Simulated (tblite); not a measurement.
Run report: Ge$_{26}$H$_{32}$, geometry relaxation

The run: geometry relaxation of Ge$_{26}$H$_{32}$. Method and program: GFN2-xTB geometry optimisation, gas phase (tblite 0.8.0).

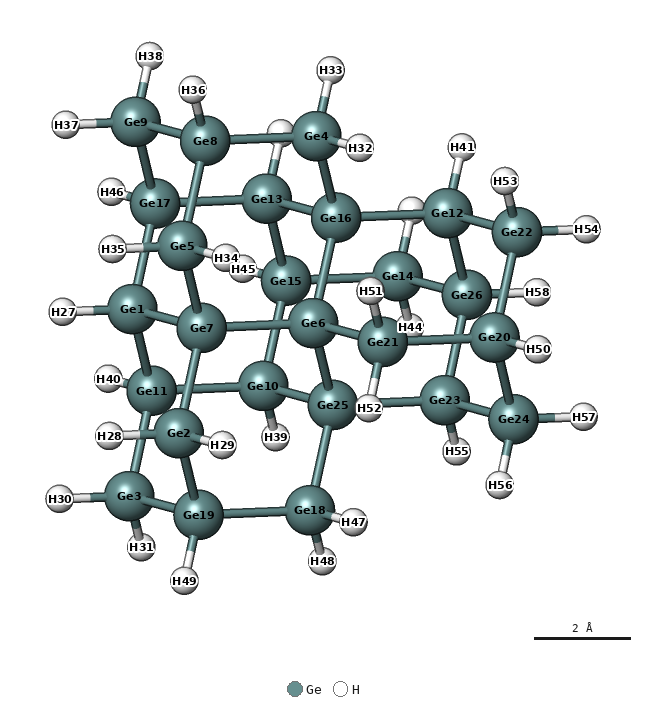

Fig. 1: The structure as given in the input (ball-and-stick view, seen at a tilt; atoms are numbered from 1 in the order of the input). Sticks mark near contacts. Bond lengths as drawn: Ge–Ge 2.44 to 2.46 Å and Ge–H 1.52 to 1.54 Å.

**Input file**
```
{"job": {"kind": "relax", "xc": "GFN2-xTB", "basis": "xTB"}, "charge": 0, "multiplicity": 1}
Ge    -2.433900    -0.782200    -2.440400
Ge     0.387000    -3.606800    -2.445700
Ge     0.395400    -0.782700    -5.266800
Ge    -2.439500    -0.776000     3.213000
Ge    -2.439800    -3.610600     0.393600
Ge     0.386900    -0.780900     0.387600
Ge    -1.024200    -2.193200    -1.027600
Ge    -3.849900    -2.192200     1.806200
Ge    -5.265100    -0.782500     0.389800
Ge     0.387400     2.047800    -2.437200
Ge    -1.026400     0.632900    -3.855400
Ge     0.387700     2.046600     3.219200
Ge    -2.442200     2.049300     0.395200
Ge     0.392400     4.877000     0.387500
Ge    -1.026500     3.468200    -1.024100
Ge    -1.026200     0.634700     1.811000
Ge    -3.852900     0.636000    -1.023400
Ge     3.218100    -0.783800    -2.439800
Ge     1.804100    -2.193100    -3.850800
Ge     3.222000    -0.779500     3.221900
Ge     1.802400    -2.191100     1.806200
Ge     1.803800     0.635600     4.633500
Ge     3.222600     2.053200     0.396800
Ge     4.629500     0.629800     1.803200
Ge     1.805200     0.636700    -1.023400
Ge     1.798600     3.462200     1.807200
H     -3.321400    -1.661500    -3.322800
H     -0.493700    -4.492200    -3.320900
H      1.274200    -4.492400    -1.557400
H     -0.492000    -1.663400    -6.147700
H      1.277200     0.103500    -6.152200
H     -1.557300    -1.662500     4.102800
H     -3.323100     0.103000     4.100700
H     -1.553300    -4.494100     1.277300
H     -3.320900    -4.491000    -0.496400
H     -4.736100    -3.076100     2.685200
H     -6.151900    -1.663700    -0.497200
H     -6.150200     0.105400     1.271000
H      1.274700     2.928000    -3.322200
H     -1.912400     1.520800    -4.735400
H     -0.493200     2.929600     4.106400
H     -3.316200     2.926300     1.277300
H     -0.488200     5.761900     1.270000
H      1.276200     5.760400    -0.494900
H     -1.911300     4.348100    -1.905200
H     -4.738500     1.519000    -1.911000
H      4.105000    -1.663700    -1.556000
H      4.102300     0.105500    -3.319800
H      2.689700    -3.077900    -4.736400
H      4.104500    -1.663100     4.104600
H      0.920500    -3.085600     2.691200
H      2.694700    -3.077000     0.921100
H      0.921000    -0.249700     5.517200
H      2.684700     1.515800     5.514100
H      4.103300     2.931000    -0.491600
H      5.516600    -0.246300     0.922000
H      5.523700     1.511700     2.686200
H      2.690800     4.354000     2.687400
```

The first line tells a small driver script what to run in tblite; the rest is the geometry in Å.

Run on 4 CPU threads, shared host.

Command:
```bash
OMP_NUM_THREADS=4 python <driver script> task.json out
```

**Output**
```
step      E/eV     max force
  0   -1818.61098    0.698
  1   -1818.70206    0.549
  2   -1818.88996    0.274
  3   -1818.91814    0.236
  4   -1818.98418    0.211
  5   -1818.99222    0.164
  6   -1819.01198    0.131
  7   -1819.02092    0.135
  8   -1819.02697    0.110
  9   -1819.03007    0.109
 10   -1819.03434    0.110
 11   -1819.03926    0.122
 12   -1819.04507    0.140
 13   -1819.05123    0.141
 14   -1819.05757    0.111
 15   -1819.06250    0.081
 16   -1819.06517    0.096
 17   -1819.06642    0.076
 18   -1819.06727    0.045
 19   -1819.06818    0.055
 20   -1819.06912    0.074
 21   -1819.06999    0.068
 22   -1819.07079    0.055
 23   -1819.07152    0.044
 24   -1819.07218    0.043
 25   -1819.07279    0.058
 26   -1819.07339    0.051
 27   -1819.07390    0.040
 28   -1819.07421    0.031
 29   -1819.07436    0.021
 30   -1819.07448    0.018
```

**Trajectory as extended XYZ (Å, eV, eV/Å), 4 of the 24 frames kept, from step=0 to step=30**
```
58
Properties=species:S:1:pos:R:3:forces:R:3 step=0 energy=-1818.61098
Ge   -2.4339   -0.7822   -2.4404   -0.0510   0.4980   0.0320
Ge    0.3870   -3.6068   -2.4457    0.2290   0.4600  -0.0520
Ge    0.3954   -0.7827   -5.2668   -0.0050   0.0410   0.4390
Ge   -2.4395   -0.7760    3.2130   -0.1770  -0.2190  -0.3550
Ge   -2.4398   -3.6106    0.3936   -0.1170   0.5030   0.1320
Ge    0.3869   -0.7809    0.3876    0.1070  -0.2700   0.1220
Ge   -1.0242   -2.1932   -1.0276   -0.1400  -0.6790  -0.0810
Ge   -3.8499   -2.1922    1.8062    0.0800   0.1180  -0.1890
Ge   -5.2651   -0.7825    0.3898    0.4180  -0.0050   0.0010
Ge    0.3874    2.0478   -2.4372   -0.4770  -0.0060  -0.0110
Ge   -1.0264    0.6329   -3.8554    0.3270  -0.2750  -0.2130
Ge    0.3877    2.0466    3.2192    0.4510  -0.1470   0.1650
Ge   -2.4422    2.0493    0.3952    0.1060  -0.0560  -0.5480
Ge    0.3924    4.8770    0.3875    0.0020  -0.4110   0.0010
Ge   -1.0265    3.4682   -1.0241    0.3120   0.1270   0.3400
Ge   -1.0262    0.6347    1.8110   -0.2360   0.1520   0.3850
Ge   -3.8529    0.6360   -1.0234   -0.1930  -0.3180   0.2520
Ge    3.2181   -0.7838   -2.4398   -0.4530  -0.1040  -0.1560
Ge    1.8041   -2.1931   -3.8508   -0.1200   0.0940   0.0580
Ge    3.2220   -0.7795    3.2219   -0.1910   0.1900  -0.1380
Ge    1.8024   -2.1911    1.8062    0.2250   0.3600   0.2020
Ge    1.8038    0.6356    4.6335    0.0060  -0.0700  -0.4660
Ge    3.2226    2.0532    0.3968    0.0520  -0.1970   0.4060
Ge    4.6295    0.6298    1.8032   -0.3660   0.0480   0.0810
Ge    1.8052    0.6367   -1.0234    0.5240   0.1470  -0.2360
Ge    1.7986    3.4622    1.8072   -0.2070   0.2380  -0.2660
H    -3.3214   -1.6615   -3.3228   -0.0400  -0.0730  -0.0400
H    -0.4937   -4.4922   -3.3209    0.1210  -0.1350   0.1530
H     1.2742   -4.4924   -1.5574   -0.2260  -0.0720  -0.1830
H    -0.4920   -1.6634   -6.1477    0.1800   0.1530  -0.1290
H     1.2772    0.1035   -6.1522   -0.1760  -0.1910  -0.1100
H    -1.5573   -1.6625    4.1028   -0.1530   0.2050   0.0870
H    -3.3231    0.1030    4.1007    0.2010  -0.1450   0.1000
H    -1.5533   -4.4941    1.2773   -0.1580  -0.1060  -0.2020
H    -3.3209   -4.4910   -0.4964    0.1930  -0.1090   0.1670
H    -4.7361   -3.0761    2.6852   -0.0540  -0.0430   0.0680
H    -6.1519   -1.6637   -0.4972   -0.0980   0.1780   0.2000
H    -6.1502    0.1054    1.2710   -0.1100  -0.1910  -0.1720
H     1.2747    2.9280   -3.3222    0.0550   0.0240  -0.0180
H    -1.9124    1.5208   -4.7354   -0.0420   0.0340  -0.0130
H    -0.4932    2.9296    4.1064   -0.0640   0.0400   0.0090
H    -3.3162    2.9263    1.2773   -0.0990   0.0950   0.1280
H    -0.4882    5.7619    1.2700    0.1600   0.1360  -0.1580
H     1.2762    5.7604   -0.4949   -0.1630   0.1240   0.1700
H    -1.9113    4.3481   -1.9052   -0.0720   0.0370  -0.0740
H    -4.7385    1.5190   -1.9110   -0.0010   0.0360  -0.0310
H     4.1050   -1.6637   -1.5560    0.1190   0.1730  -0.1310
H     4.1023    0.1055   -3.3198    0.0920  -0.1680   0.2090
H     2.6897   -3.0779   -4.7364    0.0350  -0.0250  -0.0350
H     4.1045   -1.6631    4.1046    0.0400  -0.0550   0.0380
H     0.9205   -3.0856    2.6912    0.1530  -0.0700  -0.2340
H     2.6947   -3.0770    0.9211   -0.2440  -0.0700   0.1550
H     0.9210   -0.2497    5.5172    0.1630   0.1690   0.1140
H     2.6847    1.5158    5.5141   -0.1480  -0.1420   0.1390
H     4.1033    2.9310   -0.4916    0.0290   0.0550  -0.0680
H     5.5166   -0.2463    0.9220    0.1310   0.1290   0.1290
H     5.5237    1.5117    2.6862    0.0610  -0.2020  -0.2000
H     2.6908    4.3540    2.6874    0.0080  -0.0110   0.0260
58
Properties=species:S:1:pos:R:3:forces:R:3 step=8 energy=-1819.02697
Ge   -2.4287   -0.7363   -2.4312   -0.0270   0.1070  -0.0060
Ge    0.4090   -3.5649   -2.4653   -0.0100  -0.0330   0.0020
Ge    0.4088   -0.7959   -5.2354   -0.0160   0.0040  -0.0460
Ge   -2.4592   -0.7902    3.1660   -0.0060   0.0200   0.0260
Ge   -2.4631   -3.5652    0.4107    0.0030  -0.0340  -0.0240
Ge    0.3751   -0.7840    0.3734   -0.0030  -0.0360   0.0160
Ge   -1.0475   -2.2349   -1.0485    0.0050  -0.1080   0.0150
Ge   -3.8681   -2.1970    1.8070   -0.0040   0.0070   0.0350
Ge   -5.2344   -0.7968    0.4046   -0.0500   0.0060  -0.0090
Ge    0.3404    2.0434   -2.4333   -0.0810   0.0080  -0.0090
Ge   -1.0064    0.6131   -3.8797    0.0150   0.0030  -0.0500
Ge    0.4353    2.0510    3.2291    0.0190  -0.0230   0.0280
Ge   -2.4361    2.0450    0.3427    0.0290  -0.0090  -0.0890
Ge    0.3941    4.8599    0.3912   -0.0170   0.0810  -0.0130
Ge   -1.0090    3.4888   -1.0079    0.0090   0.0320   0.0200
Ge   -1.0350    0.6668    1.8324   -0.0230   0.0230   0.0500
Ge   -3.8783    0.6139   -1.0068   -0.0450  -0.0050  -0.0020
Ge    3.1672   -0.7913   -2.4570    0.0130   0.0320   0.0030
Ge    1.8092   -2.1964   -3.8671    0.0310  -0.0040  -0.0110
Ge    3.2251   -0.7747    3.2250   -0.0250  -0.0270  -0.0160
Ge    1.8139   -2.1329    1.8154   -0.0090  -0.0230  -0.0150
Ge    1.8215    0.6230    4.5956    0.0100   0.0070   0.0580
Ge    3.2289    2.0525    0.4393    0.0080  -0.0350   0.0160
Ge    4.5961    0.6222    1.8220    0.0590   0.0110   0.0130
Ge    1.8319    0.6680   -1.0337    0.0830   0.0230  -0.0200
Ge    1.7872    3.4813    1.7898   -0.0210   0.0640  -0.0240
H    -3.3080   -1.6405   -3.3084   -0.0190  -0.0110  -0.0190
H    -0.4390   -4.5219   -3.2821   -0.0040  -0.0330  -0.0340
H     1.2263   -4.5142   -1.6087    0.0160  -0.0120   0.0100
H    -0.4398   -1.6217   -6.1821   -0.0070  -0.0230  -0.0430
H     1.2332    0.0517   -6.1841    0.0220   0.0100  -0.0420
H    -1.6088   -1.6139    4.1212    0.0120  -0.0160  -0.0010
H    -3.2800    0.0477    4.1312   -0.0170  -0.0020   0.0130
H    -1.6064   -4.5151    1.2274    0.0090  -0.0100   0.0160
H    -3.2796   -4.5220   -0.4384   -0.0320  -0.0320  -0.0020
H    -4.7490   -3.0798    2.6902   -0.0460  -0.0320   0.0340
H    -6.1826   -1.6212   -0.4434   -0.0430  -0.0240  -0.0080
H    -6.1819    0.0527    1.2289   -0.0410   0.0060   0.0230
H     1.2523    2.9169   -3.3079    0.0040   0.0200  -0.0130
H    -1.9049    1.5114   -4.7464    0.0280  -0.0310  -0.0070
H    -0.4751    2.9233    4.1056    0.0250   0.0030   0.0130
H    -3.3064    2.9164    1.2563   -0.0340   0.0350   0.0170
H    -0.4459    5.8071    1.2300    0.0130   0.0310  -0.0050
H     1.2355    5.8027   -0.4510   -0.0040   0.0300   0.0120
H    -1.9054    4.3560   -1.9007   -0.0030   0.0280  -0.0080
H    -4.7474    1.5113   -1.9043   -0.0050  -0.0320   0.0280
H     4.1222   -1.6148   -1.6073    0.0030  -0.0190   0.0170
H     4.1316    0.0475   -3.2767    0.0180   0.0010  -0.0230
H     2.6923   -3.0803   -4.7484    0.0300  -0.0270  -0.0410
H     4.1048   -1.6588    4.1061    0.0360  -0.0310   0.0350
H     0.9744   -3.1010    2.6372   -0.0100   0.0190   0.0050
H     2.6401   -3.0952    0.9735    0.0050   0.0150  -0.0110
H     0.9670   -0.2018    5.5401   -0.0120  -0.0070   0.0110
H     2.6454    1.4668    5.5487    0.0230   0.0080   0.0360
H     4.1028    2.9248   -0.4717    0.0230   0.0100   0.0180
H     5.5379   -0.2027    0.9654    0.0150  -0.0120  -0.0170
H     5.5522    1.4622    2.6464    0.0340   0.0090   0.0220
H     2.6798    4.3570    2.6796    0.0120   0.0340   0.0150
58
Properties=species:S:1:pos:R:3:forces:R:3 step=19 energy=-1819.06818
Ge   -2.4299   -0.7123   -2.4302   -0.0210  -0.0150  -0.0230
Ge    0.4165   -3.5901   -2.4903   -0.0190  -0.0220  -0.0040
Ge    0.4280   -0.8196   -5.2818   -0.0050   0.0050  -0.0170
Ge   -2.4704   -0.7805    3.1777    0.0110   0.0130   0.0130
Ge   -2.4908   -3.5900    0.4154    0.0050  -0.0270  -0.0120
Ge    0.3556   -0.7826    0.3554    0.0010  -0.0180   0.0040
Ge   -1.0658   -2.2697   -1.0660    0.0090  -0.0050   0.0070
Ge   -3.8914   -2.2113    1.8342    0.0010  -0.0030   0.0030
Ge   -5.2813   -0.8198    0.4265   -0.0140   0.0110  -0.0100
Ge    0.3159    2.0514   -2.4380    0.0300   0.0110  -0.0250
Ge   -0.9890    0.5968   -3.9149   -0.0120   0.0110   0.0020
Ge    0.4730    2.0534    3.2466   -0.0240   0.0070   0.0040
Ge   -2.4379    2.0509    0.3160   -0.0360   0.0150   0.0390
Ge    0.3905    4.9213    0.3899   -0.0080   0.0150  -0.0100
Ge   -1.0097    3.5269   -1.0089   -0.0130   0.0200  -0.0190
Ge   -1.0367    0.6889    1.8425    0.0090  -0.0080   0.0090
Ge   -3.9143    0.5977   -0.9901   -0.0010   0.0090  -0.0100
Ge    3.1779   -0.7794   -2.4688    0.0220   0.0060   0.0120
Ge    1.8356   -2.2106   -3.8902   -0.0030   0.0010   0.0020
Ge    3.2352   -0.7992    3.2362    0.0170  -0.0080   0.0140
Ge    1.8042   -2.1273    1.8024   -0.0150  -0.0090  -0.0100
Ge    1.8530    0.6157    4.6291    0.0030   0.0100   0.0150
Ge    3.2457    2.0534    0.4750    0.0130   0.0100  -0.0290
Ge    4.6290    0.6143    1.8535    0.0050   0.0030  -0.0040
Ge    1.8423    0.6895   -1.0359    0.0070  -0.0010   0.0070
Ge    1.7832    3.5186    1.7844    0.0010  -0.0020   0.0060
H    -3.3120   -1.6179   -3.3115   -0.0140  -0.0070  -0.0150
H    -0.4178   -4.5689   -3.3092    0.0280   0.0150  -0.0050
H     1.2321   -4.5363   -1.6185    0.0040   0.0180  -0.0190
H    -0.4316   -1.6305   -6.2403    0.0110  -0.0030   0.0060
H     1.2384    0.0443   -6.2374    0.0020  -0.0120   0.0060
H    -1.6128   -1.6173    4.1240   -0.0130   0.0010  -0.0250
H    -3.2969    0.0320    4.1668    0.0010  -0.0160  -0.0160
H    -1.6173   -4.5344    1.2323   -0.0220   0.0220   0.0010
H    -3.3072   -4.5714   -0.4177   -0.0080   0.0130   0.0250
H    -4.7875   -3.0977    2.7139    0.0040   0.0020   0.0050
H    -6.2387   -1.6302   -0.4343    0.0020  -0.0050   0.0100
H    -6.2371    0.0435    1.2368    0.0030  -0.0110   0.0030
H     1.2316    2.9297   -3.3113    0.0070   0.0130  -0.0090
H    -1.8895    1.4951   -4.7854    0.0250  -0.0270   0.0060
H    -0.4403    2.9254    4.1285    0.0210  -0.0110   0.0060
H    -3.3135    2.9281    1.2323   -0.0030   0.0090   0.0010
H    -0.4418    5.8790    1.2300    0.0080  -0.0070  -0.0050
H     1.2349    5.8721   -0.4459   -0.0060  -0.0050   0.0070
H    -1.9078    4.3970   -1.9074    0.0100  -0.0010   0.0110
H    -4.7842    1.4962   -1.8914    0.0070  -0.0290   0.0270
H     4.1236   -1.6171   -1.6100   -0.0300   0.0060  -0.0180
H     4.1685    0.0315   -3.2955   -0.0180  -0.0160   0.0030
H     2.7155   -3.0965   -4.7858    0.0080  -0.0010   0.0010
H     4.1247   -1.6779    4.1268   -0.0050  -0.0100  -0.0050
H     0.9745   -3.0962    2.6390    0.0110   0.0220  -0.0030
H     2.6416   -3.0945    0.9715   -0.0020   0.0220   0.0110
H     0.9654   -0.1940    5.5633    0.0090   0.0060  -0.0180
H     2.6619    1.4584    5.6044    0.0060  -0.0180  -0.0090
H     4.1281    2.9272   -0.4374    0.0010  -0.0170   0.0250
H     5.5603   -0.1966    0.9634   -0.0190   0.0090   0.0120
H     5.6050    1.4554    2.6612    0.0010  -0.0110   0.0110
H     2.6770    4.3947    2.6800    0.0070   0.0220   0.0060
58
Properties=species:S:1:pos:R:3:forces:R:3 step=30 energy=-1819.07448
Ge   -2.4414   -0.7224   -2.4420    0.0040   0.0020   0.0030
Ge    0.4172   -3.5922   -2.5021    0.0040   0.0020   0.0000
Ge    0.4308   -0.8240   -5.2900   -0.0010   0.0050   0.0050
Ge   -2.4732   -0.7790    3.1719    0.0060   0.0000  -0.0040
Ge   -2.5015   -3.5928    0.4168   -0.0020   0.0040   0.0050
Ge    0.3501   -0.7852    0.3496   -0.0080   0.0030  -0.0080
Ge   -1.0741   -2.2797   -1.0743    0.0020  -0.0100   0.0010
Ge   -3.8970   -2.2095    1.8346    0.0070  -0.0010  -0.0090
Ge   -5.2903   -0.8239    0.4292    0.0070   0.0050  -0.0040
Ge    0.3283    2.0638   -2.4477    0.0000  -0.0070   0.0000
Ge   -0.9803    0.5910   -3.9120    0.0030  -0.0050  -0.0050
Ge    0.4806    2.0581    3.2486    0.0100  -0.0010   0.0060
Ge   -2.4474    2.0629    0.3288   -0.0080  -0.0040   0.0030
Ge    0.3857    4.9280    0.3843   -0.0030  -0.0120  -0.0030
Ge   -1.0156    3.5293   -1.0148    0.0050   0.0110   0.0010
Ge   -1.0350    0.6932    1.8440    0.0060   0.0020   0.0090
Ge   -3.9112    0.5910   -0.9812   -0.0070  -0.0050   0.0040
Ge    3.1722   -0.7780   -2.4718   -0.0010  -0.0010   0.0050
Ge    1.8361   -2.2093   -3.8964   -0.0090   0.0020   0.0090
Ge    3.2422   -0.8028    3.2434    0.0000   0.0100  -0.0010
Ge    1.8051   -2.1162    1.8046   -0.0100   0.0110  -0.0100
Ge    1.8633    0.6177    4.6304   -0.0030   0.0010  -0.0100
Ge    3.2477    2.0588    0.4828    0.0100   0.0000   0.0060
Ge    4.6296    0.6169    1.8641   -0.0090   0.0020  -0.0040
Ge    1.8439    0.6946   -1.0346    0.0080   0.0040   0.0050
Ge    1.7840    3.5337    1.7859   -0.0030  -0.0040  -0.0040
H    -3.3299   -1.6200   -3.3303    0.0030   0.0140   0.0030
H    -0.3974   -4.5769   -3.3309    0.0050   0.0020  -0.0020
H     1.2435   -4.5298   -1.6334    0.0030   0.0020  -0.0040
H    -0.4224   -1.6393   -6.2486   -0.0030  -0.0040   0.0030
H     1.2452    0.0344   -6.2454    0.0030   0.0020   0.0010
H    -1.6172   -1.6247    4.1086    0.0000  -0.0010  -0.0060
H    -3.3040    0.0209    4.1651    0.0010   0.0020   0.0010
H    -1.6321   -4.5286    1.2444   -0.0040   0.0010   0.0020
H    -3.3292   -4.5786   -0.3975   -0.0010   0.0020   0.0050
H    -4.7843   -3.0955    2.7213    0.0010  -0.0030   0.0100
H    -6.2483   -1.6394   -0.4248    0.0030  -0.0040  -0.0020
H    -6.2463    0.0337    1.2433    0.0000   0.0030   0.0040
H     1.2383    2.9477   -3.3265   -0.0120  -0.0040   0.0050
H    -1.8729    1.4759   -4.7991   -0.0030   0.0040  -0.0060
H    -0.4219    2.9213    4.1487    0.0030  -0.0030   0.0020
H    -3.3278    2.9468    1.2382    0.0090  -0.0070  -0.0140
H    -0.4377    5.8885    1.2280   -0.0100  -0.0040   0.0060
H     1.2329    5.8831   -0.4421    0.0050  -0.0050  -0.0100
H    -1.9068    4.4126   -1.9065   -0.0020   0.0010  -0.0010
H    -4.7977    1.4762   -1.8740   -0.0060   0.0040  -0.0030
H     4.1077   -1.6240   -1.6149   -0.0060  -0.0010   0.0000
H     4.1669    0.0210   -3.3020   -0.0010   0.0010   0.0020
H     2.7236   -3.0949   -4.7828    0.0100  -0.0040   0.0000
H     4.1245   -1.6957    4.1256   -0.0030  -0.0060  -0.0030
H     0.9769   -3.0826    2.6421   -0.0020   0.0000   0.0000
H     2.6445   -3.0799    0.9753    0.0000   0.0000  -0.0020
H     0.9689   -0.1917    5.5555   -0.0030  -0.0040   0.0020
H     2.6772    1.4453    5.6123    0.0030   0.0000  -0.0020
H     4.1485    2.9222   -0.4197   -0.0020  -0.0050   0.0060
H     5.5525   -0.1933    0.9680    0.0010  -0.0040  -0.0030
H     5.6145    1.4434    2.6758   -0.0040  -0.0010   0.0030
H     2.6763    4.4166    2.6789    0.0020   0.0080   0.0020
```

**Summary**

- outcome: converged
- total energy: −1819.0745 eV
- HOMO: −9.95 eV
- LUMO: −6.53 eV
- point group: Cs
- dipole moment: 0.20 D
- wall time: 6.2 s (CPU time 8.7 s)
- peak memory: 0.17 GiB

Hardware: 4 threads of Arm Neoverse V1. The machine was shared with other jobs.
